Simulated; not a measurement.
# Tc of SrNiPt in the AlB2 type from its phonons, part 2 of 2

What Tc do the phonons of SrNiPt in the AlB2 type give, and how does it depend on μ*? The cell shown first is a relaxed one, from steps not shown here.

DFT PBE, scalar-relativistic, plane waves, PAW; PAW set soft_1.

So far, log mean phonon energy ħω_log (meV): step 2 (electron–phonon run: q 3×3×2, k 6×6×6, scattering 12×12×8) 14.9.

The structure was built from a prototype and need not be the compound's stable phase.

### Step 3. Resistivity: scattering mesh 18×18×12

The next rung changes the scattering mesh, which samples the Fermi surface.

Contents of input.yaml:

```yaml
crystal:
  lattice:
    - [4.1878580685, 0.0, 0.0]
    - [-2.0939290342, 3.6267914748, 0.0]
    - [0.0, 0.0, 4.3771918352]
  atoms:
    - { symbol: Sr, position: [0.0, 0.0, 0.0] }
    - { symbol: Pt, position: [0.3333333333, 0.6666666667, 0.5] }
    - { symbol: Ni, position: [0.6666666667, 0.3333333333, 0.5] }
kpoints:
  mp_grid: { grid: [6, 6, 6] }
hamiltonian:
  xc: pbe
  pseudopotentials: { kind: paw, paw: { folder: soft_1 } }
scf:
  occupations: { method: methfessel_paxton, width: 0.2 }
output:
  eigenvalues: true
phonons:
  method: dfpt
  qmesh: [3, 3, 2]
  temperatures: { t_max: 1000, t_step: 50 }
  qpath:
    path:
      - [[0.0, 0.0, 0.0], [0.5, 0.0, 0.0], [0.33333333, 0.33333333, 0.0], [0.0, 0.0, 0.0], [0.0, 0.0, 0.5], [0.5, 0.0, 0.5], [0.33333333, 0.33333333, 0.5], [0.0, 0.0, 0.5]]
      - [[0.5, 0.0, 0.5], [0.5, 0.0, 0.0]]
      - [[0.33333333, 0.33333333, 0.5], [0.33333333, 0.33333333, 0.0]]
    npoints: 10
  electrical_resistivity:
    mesh: [18, 18, 12]
    temperatures: [20.0, 50.0, 77.0, 100.0, 150.0, 200.0, 300.0, 400.0, 600.0, 800.0]
  superconductivity: { mesh: [18, 18, 12] }
```

On the command line:

```console
$ dft run input.yaml --threads 4 --pin off --max-ram 12288MiB --backend cpu --events-out ev --progress --plain --runs-dir out
```

Numbers of over 12 decimals in the logs are rounded to 6 here.

The program printed:

```text
[...]
Crystal: 3 atoms, lattice volume = 66.483 Å³
Basis set: ecut = 420 eV, 1281 PW (Γ), exchange–correlation on 60×60×60 points (8 copies of the dense FFT grid, shifted against one another)
Bands: 28, of which v1, the nominal top of the filled ones, is band 23 counted from 1 (22 counted from 0)
Symmetry: 12 space group operations
k-points: 28 of 216 (time reversal used)
[...]
SCF iter   1: F=—  HF=-21918.046292 eV  |F-HF|=—  |Δ(HF+E_count)|=         —  Δρ=2.54e-1  dr2=6.58e1  ethr=3.10e-3  ⟨swp⟩=6.6  Hψ=3920  notcnv=0
[...]
SCF iter  15: F=-21910.081007 eV  HF=-21910.081007 eV  |F-HF|=3.64e-12  |Δ(HF+E_count)|=    0.00e0  S|Δr|=    0.00e0  Δρ=7.71e-8  dr2=6.79e-12  ethr=1.00e-12  ⟨swp⟩=8.6  Hψ=3944  notcnv=0
SCF 1 converged in 15 iterations: F = -21910.081007 eV  dr2 = 6.79e-12
[...]
SCF iter  10: F=-21910.081007 eV  HF=-21910.081007 eV  |F-HF|=3.64e-12  |Δ(HF+E_count)|=  1.06e-10  S|Δr|=    0.00e0  Δρ=6.32e-8  dr2=1.77e-12  ethr=1.00e-12  ⟨swp⟩=2.7  Hψ=2631  notcnv=0
SCF 2 converged in 10 iterations: F = -21910.081007 eV  dr2 = 1.77e-12
[...]
NSCF: frozen V_eff on 28 k-points
[...]
SCF iter   1: F=—  HF=-21918.046292 eV  |F-HF|=—  |Δ(HF+E_count)|=         —  Δρ=2.54e-1  dr2=6.58e1  ethr=3.10e-3  ⟨swp⟩=6.6  Hψ=3920  notcnv=0
[...]
SCF iter  15: F=-21910.081007 eV  HF=-21910.081007 eV  |F-HF|=7.28e-12  |Δ(HF+E_count)|=    0.00e0  S|Δr|=    0.00e0  Δρ=7.69e-8  dr2=6.76e-12  ethr=1.00e-12  ⟨swp⟩=3.0  Hψ=1873  notcnv=0
SCF 3 converged in 15 iterations: F = -21910.081007 eV  dr2 = 6.76e-12
[...]
SCF converged after 15 iterations
[...]
Free energy (F): -21910.081007 eV
[...]
Internal energy: -21910.097458 eV  (E = F + TS)
E sigma→0 (E₀):  -21910.085120 eV
Entropy (-TS):   0.016451 eV (5.484 meV/atom)
Fermi energy:    11.662611 eV
[...]
--- Band table (eV; the first three rows and the last of 28) ---
  k-point 0: bands = [... 19 lower, 10.1707, 11.0725, 11.0934, 11.0934, 14.8923, 14.9539, 14.9594, 14.9594, ... 1 higher]
  k-point 1: bands = [... 19 lower, 10.1479, 11.1309, 11.1344, 11.1344, 13.2646, 15.2557, 15.2557, 15.9760, ... 1 higher]
  k-point 2: bands = [... 19 lower, 10.1144, 11.2071, 11.2097, 11.2097, 11.4619, 16.0313, 16.0313, 16.8673, ... 1 higher]
  k-point 27: bands = [... 19 lower, 10.8842, 11.0501, 11.5172, 11.6039, 12.1987, 13.2997, 13.5556, 13.8207, ... 1 higher]
[...]
ASR residual: 7.745e-5 → 0.000e0 eV/Å²; symmetrization residual: 8.191e-7 eV/Å²
  ASR residual per site (eV/Å²): 2.21e-5 1.81e-5 7.74e-5
  Γ frequencies (cm⁻¹): 0.00 0.00 0.00 97.35 97.35 119.38 148.74 249.92 249.92
--- Phonons (arbitrary-q DFPT): 6 irreducible q on the 3×3×2 mesh ---
[...]
interpolated dispersion: 93 rows × 9 modes
[...]
--- Electrical resistivity: potentials and phonons of a 3×3×2 supercell ---
[...]
at the Fermi level of each mesh (of a tensor a third of its trace):
[...]
18×18×12                     1.4572              1.8238    0.1168    0.1468          14.230
          9×9×6                     1.6434              1.7615    0.0747    0.1228          15.645
  resistivity on the deck's mesh, µΩ·cm:
[...]
20.00     1.7314e-1              no     1.8973e-1     1.8973e-1     1.3996e-1       3.0261e-1         1.8598e-1
     50.00      3.1685e0              no      3.2453e0      3.2453e0      3.0149e0        3.8272e0          3.1971e0
     77.00      7.3733e0              no      7.5962e0      7.5962e0      6.9274e0        8.2961e0          7.4265e0
    100.00      1.0802e1              no      1.1259e1      1.1259e1      9.8889e0        1.2111e1          1.0884e1
    150.00      1.5903e1              no      1.7051e1      1.7051e1      1.3607e1        1.9726e1          1.6099e1
    200.00      1.8148e1              no      1.9937e1      1.9937e1      1.4572e1        2.6502e1          1.8516e1
    300.00      1.9164e1              no      2.1784e1      2.1784e1      1.3925e1        3.9082e1          1.9879e1
    400.00      1.9166e1              no      2.2243e1      2.2243e1      1.3012e1        5.1798e1          2.0148e1
    600.00      1.9789e1              no      2.3394e1      2.3394e1      1.2577e1        7.8229e1          2.1132e1
    800.00      2.1728e1              no      2.5812e1      2.5812e1      1.3559e1        1.0161e2          2.3338e1
[...]
vibrations of 18 cells: unjudged by the run; compare a larger repeat
[...]
--- Superconductivity: potentials and phonons of a 3×3×2 supercell ---
           mesh         λ    ħω_log (meV)  μ* declared at (meV)
       18×18×12    0.1168          14.230               18.245
          9×9×6    0.0747          15.645               20.074
  λ by the species' shares of the modes' patterns: Sr 0.0335, Pt 0.0404, Ni 0.0428
[...]
0.08      0.000         0.000    none_found    none_found    none_found    none_found     none_found
      0.10      0.000         0.000    none_found    none_found    none_found    none_found     none_found
      0.12          -             -    none_found    none_found    none_found    none_found     none_found
      0.13          -             -    none_found    none_found    none_found    none_found     none_found
      0.14          -             -    none_found    none_found    none_found    none_found     none_found
      0.16          -             -    none_found    none_found    none_found    none_found     none_found
      0.20          -             -    none_found    none_found    none_found    none_found     none_found
  none_found: no transition down to 0.1 K
[...]
vibrations of 18 cells: unjudged by the run; compare a larger repeat
[...]
```

Run time: 4.4 min. Hardware: 4 threads of Intel Xeon Platinum 8488C (Sapphire Rapids), shared host; peak memory 4.3 GiB.

Numbers from this step:

```
resistivity at 300 K                 : 19.16 μΩ cm, mean of the axes
coupling constant λ                  : 0.1168
density of states at the Fermi level : 1.457 states/eV a spin and cell
log mean phonon energy ħω_log        : 14.23 meV
transport coupling constant λ_tr     : 0.1533, 0.1533, 0.1336 (xx, yy, zz)
Drude plasma energy                  : 1.801, 1.801, 1.868 eV (xx, yy, zz)
resistivity times mean free path     : 31.57, 31.57, 77.45 × 10⁻¹⁶ Ω m² (xx, yy, zz)
second-moment phonon energy ħω₂      : 18.25 meV
```

An empty cell: under 1 mK by a formula, or no transition down to the floor of the Eliashberg search. Transition temperatures:

```
  μ*  McMillan Tc (K)  Allen–Dynes Tc (K)
0.08                -                   -
 0.1                -                   -
0.12                -                   -
0.13                -                   -
0.14                -                   -
0.16                -                   -
 0.2                -                   -
```

For the log mean phonon energy ħω_log, step 2 gave 14.9 meV; this run, with scattering mesh 18×18×12, gives 14.2 meV (-5 %).

### Step 4. Coupling and resistivity: q 3×3×2, k 9×9×6, scattering 12×12×12

The next rung changes the k mesh of the density and its response; the scattering mesh, which samples the Fermi surface.

input.yaml, as its differences from that of step 3:

```diff
@@ -10,3 +10,3 @@
 kpoints:
-  mp_grid: { grid: [6, 6, 6] }
+  mp_grid: { grid: [9, 9, 6] }
 hamiltonian:
@@ -29,4 +29,4 @@
   electrical_resistivity:
-    mesh: [18, 18, 12]
+    mesh: [12, 12, 12]
     temperatures: [20.0, 50.0, 77.0, 100.0, 150.0, 200.0, 300.0, 400.0, 600.0, 800.0]
-  superconductivity: { mesh: [18, 18, 12] }
+  superconductivity: { mesh: [12, 12, 12] }
```

The program printed:

```text
[...]
Crystal: 3 atoms, lattice volume = 66.483 Å³
Basis set: ecut = 420 eV, 1281 PW (Γ), exchange–correlation on 60×60×60 points (8 copies of the dense FFT grid, shifted against one another)
Bands: 28, of which v1, the nominal top of the filled ones, is band 23 counted from 1 (22 counted from 0)
Symmetry: 12 space group operations
k-points: 48 of 486 (time reversal used)
[...]
SCF iter   1: F=—  HF=-21918.047621 eV  |F-HF|=—  |Δ(HF+E_count)|=         —  Δρ=2.55e-1  dr2=6.58e1  ethr=3.10e-3  ⟨swp⟩=6.8  Hψ=6782  notcnv=0
[...]
SCF iter  15: F=-21910.082899 eV  HF=-21910.082899 eV  |F-HF|=0.00e0  |Δ(HF+E_count)|=  1.46e-11  S|Δr|=    0.00e0  Δρ=7.68e-8  dr2=5.84e-12  ethr=1.00e-12  ⟨swp⟩=9.2  Hψ=7263  notcnv=0
SCF 1 converged in 15 iterations: F = -21910.082899 eV  dr2 = 5.84e-12
[...]
SCF iter  10: F=-21910.082899 eV  HF=-21910.082899 eV  |F-HF|=1.09e-11  |Δ(HF+E_count)|=  2.40e-10  S|Δr|=    0.00e0  Δρ=1.06e-7  dr2=4.43e-12  ethr=1.00e-12  ⟨swp⟩=2.9  Hψ=4809  notcnv=0
SCF 2 converged in 10 iterations: F = -21910.082899 eV  dr2 = 4.43e-12
[...]
WARN: eigensolver did not converge (k=17): 1 band(s) unlocked after 2 eigensolves, warm-restarted (20 sweeps on the last) at ethr=1.61e-12 eV (storage-precision floor; scheduled 1.00e-12 eV) (lowest unlocked band 27, counted from 0; max residual 1.31e-4 eV among the unlocked bands, 1.31e-4 eV over every band; other slots of this pass that fall short are told together in one closing line; warning suppressed until the next SCF loop or pass starts)
[...]
SCF iter   1: F=—  HF=-21918.047621 eV  |F-HF|=—  |Δ(HF+E_count)|=         —  Δρ=2.55e-1  dr2=6.58e1  ethr=3.10e-3  ⟨swp⟩=6.8  Hψ=6782  notcnv=0
[...]
SCF iter  15: F=-21910.082899 eV  HF=-21910.082899 eV  |F-HF|=3.64e-12  |Δ(HF+E_count)|=  1.46e-11  S|Δr|=    0.00e0  Δρ=7.63e-8  dr2=5.77e-12  ethr=1.00e-12  ⟨swp⟩=3.1  Hψ=3429  notcnv=0
SCF 3 converged in 15 iterations: F = -21910.082899 eV  dr2 = 5.77e-12
[...]
SCF converged after 15 iterations
[...]
Free energy (F): -21910.082899 eV
[...]
Internal energy: -21910.095848 eV  (E = F + TS)
E sigma→0 (E₀):  -21910.086136 eV
Entropy (-TS):   0.012949 eV (4.316 meV/atom)
Fermi energy:    11.652147 eV
[...]
--- Band table (eV; the first three rows and the last of 48) ---
  k-point 0: bands = [... 19 lower, 10.1584, 11.0631, 11.0838, 11.0838, 14.8898, 14.9541, 14.9564, 14.9564, ... 1 higher]
  k-point 1: bands = [... 19 lower, 10.1357, 11.1215, 11.1249, 11.1249, 13.2610, 15.2526, 15.2526, 15.9784, ... 1 higher]
  k-point 2: bands = [... 19 lower, 10.1022, 11.2002, 11.2002, 11.2006, 11.4547, 16.0279, 16.0279, 16.8712, ... 1 higher]
  k-point 47: bands = [... 19 lower, 10.8758, 11.0418, 11.5205, 11.5946, 12.1918, 13.3067, 13.5497, 13.8160, ... 1 higher]
[...]
ASR residual: 6.781e-5 → 0.000e0 eV/Å²; symmetrization residual: 7.564e-7 eV/Å²
  ASR residual per site (eV/Å²): 6.78e-5 2.57e-5 6.60e-5
  Γ frequencies (cm⁻¹): 0.00 0.00 0.00 97.44 97.44 119.33 149.91 250.35 250.35
--- Phonons (arbitrary-q DFPT): 6 irreducible q on the 3×3×2 mesh ---
[...]
interpolated dispersion: 93 rows × 9 modes
[...]
--- Electrical resistivity: potentials and phonons of a 3×3×2 supercell ---
[...]
at the Fermi level of each mesh (of a tensor a third of its trace):
[...]
12×12×12                     2.0014              1.7188    0.1133    0.1613          14.851
          6×6×6                     0.3596              1.7988    0.0427    0.0426          15.247
          3×3×3                     0.3634              1.9694    0.1224    0.1174          15.528
  resistivity on the deck's mesh, µΩ·cm:
[...]
20.00     1.3431e-1              no     1.5228e-1     1.5228e-1     9.8360e-2       2.5430e-1         1.4882e-1
     50.00      2.7834e0              no      3.0743e0      3.0743e0      2.2018e0        3.5524e0          2.7897e0
     77.00      6.7091e0              no      7.4501e0      7.4501e0      5.2272e0        8.0558e0          6.6920e0
    100.00      1.0050e1              no      1.1267e1      1.1267e1      7.6149e0        1.2113e1          1.0025e1
    150.00      1.5157e1              no      1.7353e1      1.7353e1      1.0766e1        2.0585e1          1.5202e1
    200.00      1.7347e1              no      2.0163e1      2.0163e1      1.1716e1        2.8390e1          1.7566e1
    300.00      1.8486e1              no      2.1848e1      2.1848e1      1.1761e1        4.3187e1          1.9078e1
    400.00      1.9137e1              no      2.2799e1      2.2799e1      1.1812e1        5.8040e1          2.0012e1
    600.00      2.1021e1              no      2.5149e1      2.5149e1      1.2764e1        8.6880e1          2.2274e1
    800.00      2.3733e1              no      2.8349e1      2.8349e1      1.4502e1        1.1086e2          2.5246e1
[...]
vibrations of 18 cells: unjudged by the run; compare a larger repeat
[...]
--- Superconductivity: potentials and phonons of a 3×3×2 supercell ---
           mesh         λ    ħω_log (meV)  μ* declared at (meV)
       12×12×12    0.1133          14.851               19.043
          6×6×6    0.0427          15.247               19.579
          3×3×3    0.1224          15.528               20.542
  λ by the species' shares of the modes' patterns: Sr 0.0296, Pt 0.0379, Ni 0.0458
[...]
0.08      0.000         0.000    none_found    none_found    none_found    none_found     none_found
      0.10      0.000         0.000    none_found    none_found    none_found    none_found     none_found
      0.12          -             -    none_found    none_found    none_found    none_found     none_found
      0.13          -             -    none_found    none_found    none_found    none_found     none_found
      0.14          -             -    none_found    none_found    none_found    none_found     none_found
      0.16          -             -    none_found    none_found    none_found    none_found     none_found
      0.20          -             -    none_found    none_found    none_found    none_found     none_found
  none_found: no transition down to 0.1 K
[...]
vibrations of 18 cells: unjudged by the run; compare a larger repeat
[...]
```

The job ended after 5.2 min (4 threads; peak memory 4.4 GiB).

This step gave:

```yaml
zero_point_energy: 0.07315 eV/cell
highest_frequency_solved_or_plainly_interpolated: 256.8 cm⁻¹
debye_temperature_second_moment: 272 K
resistivity_at_300_k: 18.49 μΩ cm, mean of the axes
coupling_constant_lambda: 0.1133
density_of_states_at_the_fermi_level: 2.001 states/eV a spin and cell
log_mean_phonon_energy_omega_log: 14.85 meV
transport_coupling_constant_lambda_tr: 0.1667, 0.1667, 0.1506 (xx, yy, zz)
drude_plasma_energy: 1.596, 1.596, 1.941 eV (xx, yy, zz)
resistivity_times_mean_free_path: 40.68, 40.68, 64.95 × 10⁻¹⁶ Ω m² (xx, yy, zz)
second_moment_phonon_energy_omega: 19.04 meV
```

An empty cell: under 1 mK by a formula, or no transition down to the floor of the Eliashberg search. Transition temperatures:

| μ* | McMillan Tc (K) | Allen–Dynes Tc (K) |
| --- | --- | --- |
| 0.08 | - | - |
| 0.1 | - | - |
| 0.12 | - | - |
| 0.13 | - | - |
| 0.14 | - | - |
| 0.16 | - | - |
| 0.2 | - | - |

The Eliashberg function α²F has structure finer than the step of the table below, so its rows give means over 2 meV, whole bins alone (the curve runs from 0.124 to 31.7 meV). Peaks (meV: height): α²F 8.6: 0.106, 14.8: 0.177, 18.5: 0.351; α²F tr 8.1: 0.181, 14.0: 0.123, 15.8: 0.150, 16.5: 0.271, 18.5: 0.142, 27.5: 0.194, 31.2: 0.246.

The Eliashberg function α²F by phonon energy; means over each step:

| phonon energy (meV) | α²F | α²F tr |
| --- | --- | --- |
| 2 | 6.8e-4 | 3.9e-4 |
| 4 | 0.00362 | 0.00217 |
| 6 | 0.00482 | 0.00259 |
| 8 | 0.0354 | 0.0663 |
| 10 | 0.00676 | 0.0117 |
| 12 | 0.0249 | 0.0447 |
| 14 | 0.0511 | 0.0828 |
| 16 | 0.0800 | 0.120 |
| 18 | 0.0769 | 0.0463 |
| 20 | 0 | 0 |
| 22 | 0 | 0 |
| 24 | 0 | 0 |
| 26 | 0.00733 | 0.0356 |
| 28 | 0.0256 | 0.135 |
| 30 | 0.0264 | 0.0570 |

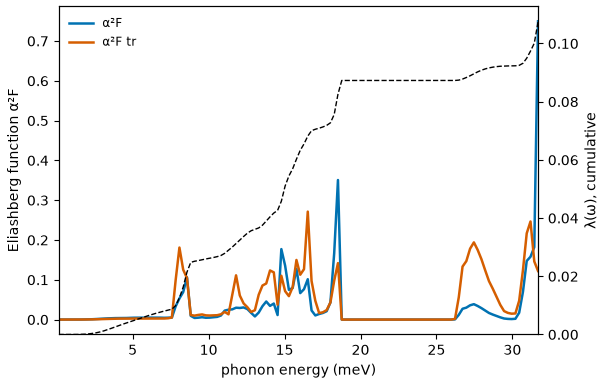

Eliashberg function α²F, plotted against phonon energy. The dashed line is the running λ.

The Eliashberg function α²F has structure finer than the step of the table below, so its rows give means over 2 meV, whole bins alone (the curve runs from 0.124 to 31.7 meV). Peaks (meV: height): α²F 8.6: 0.106, 14.8: 0.177, 18.5: 0.351; Sr 13.8: 0.0324, 14.8: 0.0914, 15.8: 0.045, 18.5: 0.0885; Pt 8.6: 0.101, 14.8: 0.0688; Ni 18.5: 0.256.

Table of Eliashberg function α²F by phonon energy; means over each step:

```csv
phonon energy (meV),α²F,Sr,Pt,Ni
2,6.8e-4,1.6e-4,3.9e-4,1.1e-4
4,0.00362,8.4e-4,0.00215,6.0e-4
6,0.00482,8.8e-4,0.00313,7.9e-4
8,0.0354,0.00314,0.0312,0.00110
10,0.00676,6.6e-4,0.00508,0.00102
12,0.0249,0.0141,0.00764,0.00309
14,0.0511,0.0306,0.0146,0.00583
16,0.0800,0.0331,0.0193,0.0277
18,0.0769,0.0198,0.00162,0.0555
20,0,0,0,0
22,0,0,0,0
24,0,0,0,0
26,0.00733,7.4e-5,2.1e-4,0.00705
28,0.0256,2.3e-4,0.00174,0.0236
30,0.0264,4.6e-5,0.00518,0.0211
```

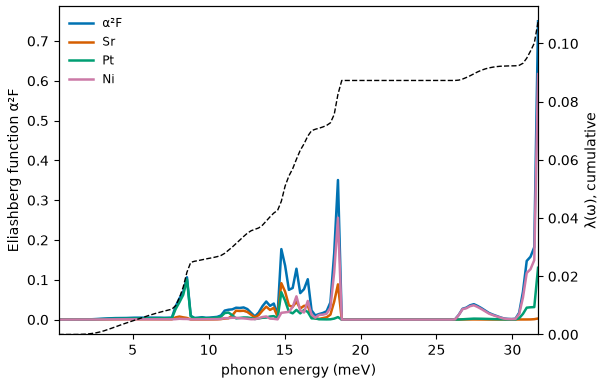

Eliashberg function α²F against phonon energy. The dashed line is the running λ.

### Step 5. Outcome

```yaml
meshes: q 3×3×2, k 9×9×6, scattering 12×12×12
coupling_constant_lambda: 0.113
log_mean_phonon_energy_omega_log: 14.8 meV
```

**Reading.** In the last run (PBE, q 3×3×2, k 9×9×6, scattering 12×12×12), with λ = 0.11 and ħω_log = 14.8 meV, Tc at μ* = 0.13 is under 1 mK by the formulas. In that run Allen and Dynes's formula gives no transition above 0.05 K at μ* = 0.10 or more. By the run's own test λ is not converged in the fine mesh: it moves by 62 % between the two finest. The run's transport test calls it not converged in the mesh; ρ(300 K) moves by 31 % in the component that moves most. The runs are not spin-polarised; where the real material orders magnetically, these values do not describe it. Over the runs, λ takes the values 0.0896, 0.117 and 0.113, in the order shown. No spin–orbit coupling, which matters for Pt. The structure is a hand-built model. The compound is a prototype filled by a generator; whether it can be made, and whether it orders so, was not tested. μ* is a typed number, phonons are harmonic, and spin fluctuations are left out; with λ this near or under μ*(1 + 0.62 λ), the formulas give Tc only to its order of magnitude, or none.

[Logs are printed without paths, hosts, clocks, repeated set-up lines and the standing remarks that a program may print on its own settings, such as how far it seeks lower states.]

[Hosts, paths, dates, database ids (printed as entryN), source tags and the programs' standing remarks are cut or masked in the printed files.]
